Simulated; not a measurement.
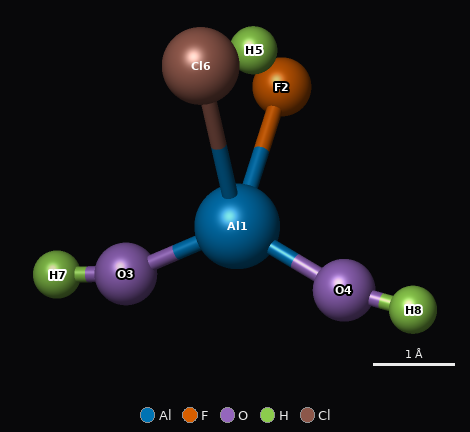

Fig. 1: The input geometry (ball-and-stick view, seen at a tilt; atoms are numbered from 1 in the order of the input). Sticks mark near contacts. Bond lengths as drawn: Al–Cl 2.60 Å, Al–F 2.11 Å, Al–O 1.62 to 1.63 Å and H–O 0.94 Å.

**Geometry relaxation of AlH₃ClO₂F**

System: AlH₃ClO₂F.
Method: UKS r2SCANh-D4/STO-3G.

The input holds or restrains some coordinates. It belongs to a series of runs on one base structure; here: pulled along the bonds that form and break, towards end B. Figures and captions count atoms from 1; the log counts them from 0 in places.

### The input
```yaml
crystal:
  periodic: [false, false, false]
  atoms:
    - { symbol: Al, position_ang: [-0.3275, -0.0646, -0.1474] }
    - { symbol: F, position_ang: [1.5821, -0.901, 0.1945] }
    - { symbol: O, position_ang: [-0.4919, 0.3032, -1.7246] }
    - { symbol: O, position_ang: [-1.4049, -0.736, 0.8669] }
    - { symbol: H, position_ang: [1.6949, 0.1809, 0.6974] }
    - { symbol: Cl, position_ang: [1.0481, 1.7571, 1.1019] }
    - { symbol: H, position_ang: [-0.2534, 0.5823, -2.5945] }
    - { symbol: H, position_ang: [-1.8474, -1.1219, 1.6058] }
magnetization:
  spin_polarized: true
basis:
  gaussian: { orbitals: STO-3G }
hamiltonian:
  xc: r2scanh
  dispersion: d4
relax:
  f_tol: 0.15
  max_steps: 25
  restrain:
    - { distance: [0, 5], at: 2.23, k: 30.0 }
    - { distance: [4, 1], at: 0.88, k: 30.0 }
    - { distance: [0, 1], at: 3.08, k: 30.0 }
    - { distance: [4, 5], at: 2.63, k: 30.0 }
```

Command:
```bash
dft run input.yaml --threads 1 --pin off --max-ram 2048MiB --backend cpu --events-out ev --progress --plain --runs-dir out
```

### Output
```
The last accepted step is kept in [file] (removed where the run ends without a failure and the disk answers)
Engine: dft, aarch64-unknown-linux-gnu
Functional definition: r2SCANh
  parameter a = 0.1
  parameter k0 = 0.174
  parameter k1 = 0.065
  parameter a1 = 4.9479
  exchange = (1 - a)*r2scan_x(k0 = k0, k1 = k1, a1 = a1) + a*exact_x
  correlation = r2scan_c
483 factors; integrals over basis functions are off by at most 1.9e-5 eV
mean field evaluation 1: about -25660.9350 eV, gradient 2.4e1 eV
mean field evaluation 2: about -25658.2173 eV, gradient 3.4e1 eV
mean field evaluation 4: about -25665.0707 eV, gradient 1.7e0 eV
mean field evaluation 8: about -25665.0454 eV, gradient 2.3e-2 eV
mean field -25665.04539214 eV, -943.1730217684 hartree, gradient 9.7e-6 eV, S^2 0.000000; 0 other end points of the search recorded, 0 dependent functions left out
the calculation of the forces begins
reference -25665.04539789 eV, -943.1730219798 hartree; 29, 29 occupied and 7, 7 virtual orbitals, 483 factors
relax step   1: F+E_penalty+E_count = -25665.08551835 eV  Δ(F+E_penalty+E_count) = +0.000e0 eV  max|allowed force component| = 4.498e0 eV/Å  E_restraint = 29.22399144 eV  max|allowed force component, restraints' pulls added| = 3.461e1 eV/Å  Δτ_max = 0.0000 Å  (25 SCF iters, accepted)
  distance Al 0 - Cl 5 = 2.6022 Å
  distance H 4 - F 1 = 1.1984 Å
  distance Al 0 - F 1 = 2.1126 Å
  distance H 4 - Cl 5 = 1.7511 Å
these checks for a lower state are left out or cut short: starts, cluster_reference, orbital_swaps, neighbouring_geometries, increment
483 factors; integrals over basis functions are off by at most 1.6e-5 eV
mean field evaluation 16: about -25664.9690 eV, gradient 5.9e-1 eV
mean field -25664.93315463 eV, -943.1688971161 hartree, gradient 6.9e-6 eV, S^2 0.000000; 0 other end points of the search recorded, 0 dependent functions left out
[... from here on the field's lines of each further geometry are left out, up to the last ...]
relax step   2: F+E_penalty+E_count = -25664.97321033 eV  Δ(F+E_penalty+E_count) = +1.123e-1 eV  max|allowed force component| = 2.749e0 eV/Å  E_restraint = 13.58745513 eV  max|allowed force component, restraints' pulls added| = 2.010e1 eV/Å  Δτ_max = 0.1948 Å  (28 SCF iters, accepted)
relax step   3: F+E_penalty+E_count = -25664.79416842 eV  Δ(F+E_penalty+E_count) = +1.790e-1 eV  max|allowed force component| = 4.104e0 eV/Å  E_restraint = 3.89829650 eV  max|allowed force component, restraints' pulls added| = 9.593e0 eV/Å  Δτ_max = 0.1949 Å  (30 SCF iters, accepted)
relax step   4: F+E_penalty+E_count = -25665.07503614 eV  Δ(F+E_penalty+E_count) = -2.809e-1 eV  max|allowed force component| = 4.543e0 eV/Å  E_restraint = 0.10095684 eV  max|allowed force component, restraints' pulls added| = 4.018e0 eV/Å  Δτ_max = 0.1949 Å  (30 SCF iters, accepted)
relax step   5: F+E_penalty+E_count = -25665.42955923 eV  Δ(F+E_penalty+E_count) = -3.545e-1 eV  max|allowed force component| = 2.482e0 eV/Å  E_restraint = 0.10748272 eV  max|allowed force component, restraints' pulls added| = 1.254e0 eV/Å  Δτ_max = 0.1998 Å  (25 SCF iters, accepted)
relax step   6: F+E_penalty+E_count = -25666.08908181 eV  Δ(F+E_penalty+E_count) = -6.595e-1 eV  max|allowed force component| = 1.956e0 eV/Å  E_restraint = 0.12949761 eV  max|allowed force component, restraints' pulls added| = 1.213e0 eV/Å  Δτ_max = 0.2000 Å  (28 SCF iters, accepted)
relax step   7: F+E_penalty+E_count = -25666.03976678 eV  Δ(F+E_penalty+E_count) = +4.932e-2 eV  max|allowed force component| = 4.387e0 eV/Å  E_restraint = 0.17119365 eV  max|allowed force component, restraints' pulls added| = 4.387e0 eV/Å  Δτ_max = 0.1949 Å  (31 SCF iters, rejected (line search))
relax step   8: F+E_penalty+E_count = -25666.30761406 eV  Δ(F+E_penalty+E_count) = -2.185e-1 eV  max|allowed force component| = 1.495e0 eV/Å  E_restraint = 0.12905038 eV  max|allowed force component, restraints' pulls added| = 1.210e0 eV/Å  Δτ_max = 0.0961 Å  (24 SCF iters, accepted)
relax step   9: F+E_penalty+E_count = -25666.42465405 eV  Δ(F+E_penalty+E_count) = -1.170e-1 eV  max|allowed force component| = 1.715e0 eV/Å  E_restraint = 0.11723211 eV  max|allowed force component, restraints' pulls added| = 5.901e-1 eV/Å  Δτ_max = 0.1000 Å  (25 SCF iters, accepted)
relax step  10: F+E_penalty+E_count = -25666.45990904 eV  Δ(F+E_penalty+E_count) = -3.525e-2 eV  max|allowed force component| = 1.844e0 eV/Å  E_restraint = 0.10615520 eV  max|allowed force component, restraints' pulls added| = 1.508e-1 eV/Å  Δτ_max = 0.1318 Å  (26 SCF iters, accepted)
the calculation of the forces begins
reference -25666.42058277 eV, -943.2235590920 hartree; 29, 29 occupied and 7, 7 virtual orbitals, 485 factors
relax step  11: F+E_penalty+E_count = -25666.45991471 eV  Δ(F+E_penalty+E_count) = -5.669e-6 eV  max|allowed force component| = 1.847e0 eV/Å  E_restraint = 0.10612343 eV  max|allowed force component, restraints' pulls added| = 1.478e-1 eV/Å  Δτ_max = 0.0012 Å  (18 SCF iters, accepted)
  distance Al 0 - Cl 5 = 2.1876 Å
  distance H 4 - F 1 = 0.9513 Å
  distance Al 0 - F 1 = 3.0660 Å
  distance H 4 - Cl 5 = 2.6303 Å
485 factors; integrals over basis functions are off by at most 2.1e-5 eV
mean field evaluation 96: about -25666.4206 eV, gradient 3.2e-2 eV
```

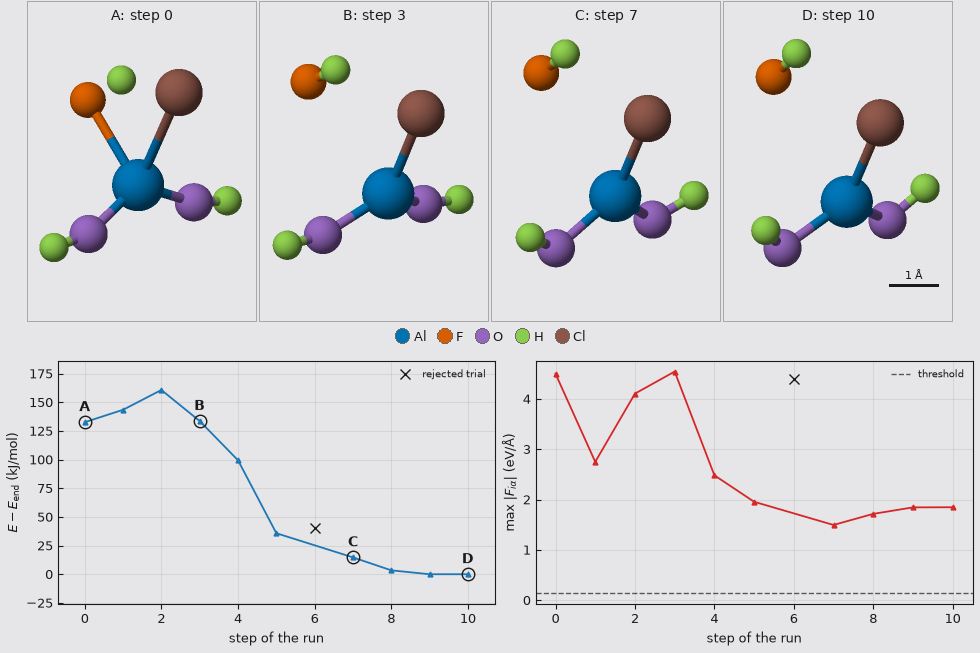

Fig. 2: Frames of the restrained relaxation (ball-and-stick view, seen at a tilt) above the curves, on which the letters mark them (the first geometry is step 0 here and step 1 in the log).

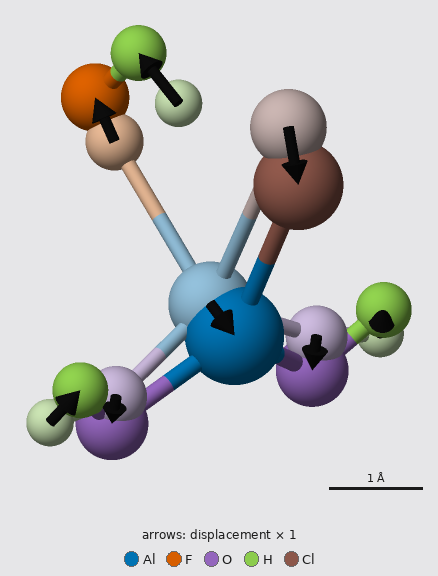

Fig. 3: Start (faint) and end (solid) with the displacements as black arrows, at true length (ball-and-stick view, seen at a tilt). The two geometries are laid on each other by the best rigid fit. Over 10 geometry steps the energy falls by 132.6 kJ/mol. The largest force component goes from 4.5 to 1.8 eV/Å. The line search rejected the trial step at point 6 (counted from 0) and went back. H5 moves most after the best rigid fit: 0.73 Å. Largest moves by element: H 0.73 Å, Cl 0.64 Å, F 0.52 Å, Al 0.45 Å, O 0.40 Å. Among the contacts that change: Al1–F2 2.113 → 3.066 Å, Al1–Cl6 2.602 → 2.188 Å, F2–H5 1.198 → 0.951 Å, O3–H7 0.944 → 1.011 Å. Among the angles that change: Al1–O4–H8 165.6° → 106.6°, Al1–O3–H7 159.1° → 107.2°, O4–Al1–Cl6 109.9° → 120.6°. (Atoms are counted from 1 in the order of the input.)

```
mean field -25666.42057733 eV, -943.2235588921 hartree, gradient 8.0e-5 eV, S^2 0.000000; 1 other end points of the search recorded, 0 dependent functions left out
the calculation of the forces begins
reference -25666.42058277 eV, -943.2235590920 hartree; 29, 29 occupied and 7, 7 virtual orbitals, 485 factors
Total energy: -25666.45992015 eV, -943.2250047140 hartree
Atom 0 at    -0.721734     0.172219    -0.175057 Å, force     1.185015     0.807006     0.626901 eV/Å
Atom 1 at     2.059954    -1.033456     0.281953 Å, force    -0.988634    -1.635234    -1.041239 eV/Å
Atom 2 at    -0.746578     0.142811    -1.861674 Å, force    -0.072953    -0.062833     0.041354 eV/Å
Atom 3 at    -1.724854    -0.880142     0.677200 Å, force    -0.037892    -0.024819    -0.070307 eV/Å
Atom 4 at     2.335417    -0.234590     0.718886 Å, force     0.559010     1.847162     0.983467 eV/Å
Atom 5 at     0.502389     1.644730     0.882773 Å, force    -0.747176    -0.995871    -0.677024 eV/Å
Atom 6 at    -0.110127     0.860668    -2.182069 Å, force     0.070010     0.052304     0.024277 eV/Å
Atom 7 at    -1.594466    -0.672239     1.657989 Å, force     0.032619     0.012285     0.112570 eV/Å
Dipole moment:    -0.048810     0.006970    -0.010602 e Å
```

### Trajectory as extended XYZ (Å, eV, eV/Å), 11 frames, from step=1 to step=11
```
8
Properties=species:S:1:pos:R:3:forces:R:3 step=1 energy=-25665.08552
Al   -0.3275   -0.0646   -0.1474    2.6835  -0.1938   1.1007
F     1.5821   -0.9010    0.1945   -2.7571   4.4981   0.9372
O    -0.4919    0.3032   -1.7246   -1.6865  -1.5325   3.7836
O    -1.4049   -0.7360    0.8669    1.6928   1.6369  -3.8318
H     1.6949    0.1809    0.6974    0.0702  -2.2536  -0.9745
Cl    1.0481    1.7571    1.1019   -0.7323  -2.2551  -1.1880
H    -0.2534    0.5823   -2.5945    1.2587   0.8405  -1.7926
H    -1.8474   -1.1219    1.6058   -0.5292  -0.7406   1.9654
8
Properties=species:S:1:pos:R:3:forces:R:3 step=2 energy=-25664.97321
Al   -0.4086    0.0781   -0.1179    2.7490   1.0474   1.5432
F     1.7291   -0.9371    0.2331   -2.1684   2.1144   0.1235
O    -0.5099    0.2980   -1.7148   -1.3428  -1.1201   1.6948
O    -1.4094   -0.7295    0.8497    0.5426   0.5912  -2.3204
H     1.7635    0.0048    0.6501    0.5165  -0.5692  -0.0779
Cl    0.9247    1.8264    1.0847   -1.2558  -2.5569  -1.5120
H    -0.2439    0.5847   -2.5991    0.8437   0.5218  -0.3373
H    -1.8454   -1.1254    1.6141    0.1153  -0.0287   0.8861
8
Properties=species:S:1:pos:R:3:forces:R:3 step=3 energy=-25664.79417
Al   -0.5063    0.2436   -0.0853    2.1162   1.4000   1.3336
F     1.8650   -0.9971    0.2581   -1.1545  -3.2825  -1.8391
O    -0.5228    0.2856   -1.7053   -1.0884  -1.0801   0.9745
O    -1.4074   -0.7282    0.8319    0.2073   0.0746  -1.7201
H     1.8596   -0.1457    0.6230    0.3872   4.1040   1.9034
Cl    0.7867    1.8738    1.0534   -1.3821  -2.2276  -1.4306
H    -0.2356    0.5891   -2.5925    0.5566   0.5220   0.4250
H    -1.8391   -1.1213    1.6166    0.3578   0.4895   0.3533
8
Properties=species:S:1:pos:R:3:forces:R:3 step=4 energy=-25665.07504
Al   -0.6095    0.3980   -0.0612    1.2217   0.7844   0.7559
F     1.9917   -1.1025    0.2607   -0.5498  -4.1407  -1.9962
O    -0.5442    0.2646   -1.6803   -0.8759  -1.0996   0.3905
O    -1.4005   -0.7179    0.7986    0.0221  -0.3424  -1.3389
H     2.0070   -0.2629    0.6289    0.2395   4.5427   2.0501
Cl    0.6025    1.8975    0.9940   -0.7501  -1.1678  -0.7802
H    -0.2278    0.6103   -2.5502    0.3481   0.6408   0.7187
H    -1.8192   -1.0870    1.6094    0.3443   0.7825   0.2000
8
Properties=species:S:1:pos:R:3:forces:R:3 step=5 energy=-25665.42956
Al   -0.6268    0.3625   -0.0811    1.4796   1.2768   1.1217
F     2.0649   -1.0976    0.2838   -0.7561  -2.1453  -1.2336
O    -0.6311    0.2466   -1.6929   -0.8620  -1.0545  -0.5587
O    -1.4673   -0.7258    0.7476   -0.4897  -0.8942  -0.8927
H     2.1929   -0.2611    0.7021    0.4081   2.4819   1.2453
Cl    0.5957    1.8382    0.9550   -0.6168  -0.9612  -0.6294
H    -0.2696    0.6620   -2.5155    0.4018   0.5543   0.7142
H    -1.8587   -1.0249    1.6009    0.4351   0.7421   0.2332
8
Properties=species:S:1:pos:R:3:forces:R:3 step=6 energy=-25666.08908
Al   -0.5912    0.2367   -0.1075    1.4846   1.5871   1.0559
F     2.1445   -1.1043    0.3888   -0.8005  -1.6488  -0.7047
O    -0.7840    0.2138   -1.7416   -0.3713  -0.3694  -1.2132
O    -1.6215   -0.7895    0.6374   -1.1062  -1.1436   0.4316
H     2.3322   -0.2161    0.6806    0.4094   1.9558   0.6811
Cl    0.5894    1.7592    0.9024   -0.5157  -1.0308  -0.5702
H    -0.2497    0.7782   -2.3841    0.1560   0.0387   0.8493
H    -1.8197   -0.8780    1.6242    0.7437   0.6110  -0.5298
8
Properties=species:S:1:pos:R:3:forces:R:3 step=7 energy=-25666.03977 accepted=F
Al   -0.6489    0.2052   -0.1346    0.9875   0.8914   0.4076
F     2.1116   -1.0828    0.4126   -0.5961  -0.5229  -0.3150
O    -0.8725    0.1373   -1.8055    2.3794   2.3718  -1.5790
O    -1.7284   -0.8824    0.5500   -0.1399   0.1833   4.3873
H     2.4134   -0.1993    0.6853    0.1989   0.7529   0.2602
Cl    0.5859    1.6967    0.8665   -0.7328  -1.0765  -0.6308
H    -0.1723    0.8663   -2.2284   -2.0531  -2.1355   1.2238
H    -1.6887   -0.7410    1.6541   -0.0440  -0.4644  -3.7541
8
Properties=species:S:1:pos:R:3:forces:R:3 step=8 energy=-25666.30761
Al   -0.6192    0.2279   -0.1191    1.2772   1.2342   0.7947
F     2.1271   -1.0766    0.3362   -0.7375  -1.2014  -0.7113
O    -0.8096    0.1749   -1.7749    0.3271   0.2890  -1.0563
O    -1.6641   -0.8310    0.6143   -0.7076  -0.6598   1.2099
H     2.3219   -0.2217    0.7266    0.3224   1.4949   0.6798
Cl    0.5936    1.7400    0.8880   -0.6621  -1.1154  -0.6225
H    -0.2024    0.8030   -2.3104   -0.3331  -0.3921   0.8301
H    -1.7473   -0.8165    1.6393    0.5135   0.3507  -1.1244
8
Properties=species:S:1:pos:R:3:forces:R:3 step=9 energy=-25666.42465
Al   -0.6815    0.2068   -0.1361    1.2144   0.8993   0.7461
F     2.0924   -1.0383    0.2911   -0.9151  -1.4825  -0.8821
O    -0.7454    0.1234   -1.8103    0.1732   0.2503  -0.5067
O    -1.7281   -0.8448    0.6402   -0.2700  -0.2528   0.5901
H     2.3584   -0.2182    0.7006    0.4919   1.7152   0.8388
Cl    0.5574    1.6830    0.8903   -0.7364  -1.0063  -0.6266
H    -0.1532    0.8389   -2.2311   -0.1752  -0.2812   0.3991
H    -1.7000   -0.7508    1.6554    0.2172   0.1580  -0.5587
8
Properties=species:S:1:pos:R:3:forces:R:3 step=10 energy=-25666.45991
Al   -0.7216    0.1722   -0.1753    1.1849   0.8075   0.6267
F     2.0600   -1.0334    0.2826   -0.9880  -1.6327  -1.0413
O    -0.7470    0.1428   -1.8619   -0.0723  -0.0621   0.0415
O    -1.7244   -0.8804    0.6770   -0.0379  -0.0250  -0.0709
H     2.3356   -0.2348    0.7200    0.5584   1.8444   0.9832
Cl    0.5026    1.6448    0.8824   -0.7477  -0.9961  -0.6771
H    -0.1111    0.8611   -2.1826    0.0696   0.0516   0.0248
H    -1.5941   -0.6725    1.6578    0.0329   0.0124   0.1132
8
Properties=species:S:1:pos:R:3:forces:R:3 step=11 energy=-25666.45991
Al   -0.7217    0.1722   -0.1751    1.1850   0.8070   0.6269
F     2.0600   -1.0335    0.2820   -0.9886  -1.6352  -1.0412
O    -0.7466    0.1428   -1.8617   -0.0730  -0.0628   0.0414
O    -1.7249   -0.8801    0.6772   -0.0379  -0.0248  -0.0703
H     2.3354   -0.2346    0.7189    0.5590   1.8472   0.9835
Cl    0.5024    1.6447    0.8828   -0.7472  -0.9959  -0.6770
H    -0.1101    0.8607   -2.1821    0.0700   0.0523   0.0243
H    -1.5945   -0.6722    1.6580    0.0326   0.0123   0.1126
```

### Key numbers

| quantity | value |
| --- | --- |
| outcome | converged under the restraints of the input |
| total energy | −25666.4599 eV |
| mean-field energy | −25666.4206 eV |
| largest force (length of the vector) at the end, held atoms and coordinates included | 2.176 eV/Å |
| hardware | 1 thread of an Arm (aarch64) CPU, shared host |
| wall time | 66 s |
| peak memory | 0.22 GiB |
